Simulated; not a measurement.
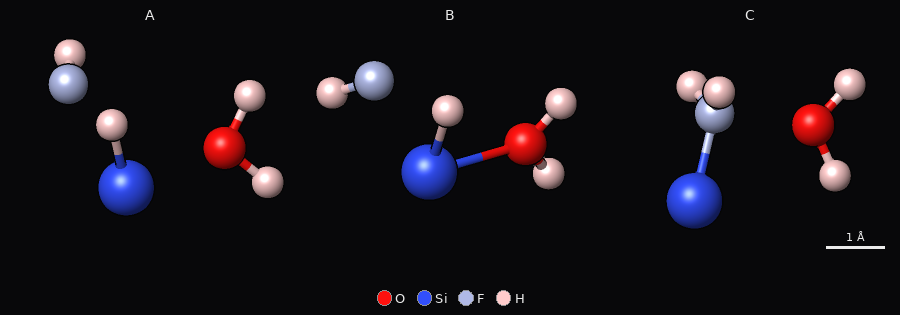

3 geometries from one relaxation of SiH4OF (charge +1), in shuffled order. The picture is a ball-and-stick view, seen at a tilt.

It is one of the separated reactants of a reaction.

Computed with RKS PBE-D4/def2-SVP. Set-up: force threshold 0.03 eV/Å; at most 250 steps.

### Put them in the order of the run, from the start to the converged end.

C, A, B. They are steps 0, 7, 16, at +310.1 kcal/mol, +24.6 kcal/mol relative to the last. Over 15 accepted moves (16 points after the start) the energy falls by 310.1 kcal/mol. The largest force component goes from 14 to 0.023 eV/Å. The line search rejected the trial step at point 15 of the run. The largest move after the best rigid fit is that of an H atom, 1.18 Å. By element the largest moves are H 1.18 Å, F 1.11 Å, Si 0.87 Å, O 0.41 Å. Some distances before and after: F–H 0.910 → 2.492 Å, F–O 1.816 → 2.861 Å, H–Si 2.108 → 2.698 Å, O–Si 2.520 → 1.934 Å. New bonds form, among them: H–Si (2.11 → 1.53 Å), O–Si (2.52 → 1.93 Å). Bonds break, among them: F–H (0.91 → 2.49 Å), F–Si (1.56 → 2.12 Å). Among the angles between lasting bonds that change: H–O–H 112.0° → 109.9°. The run took 20 s on 2 threads of Arm Neoverse V1, on a shared host.
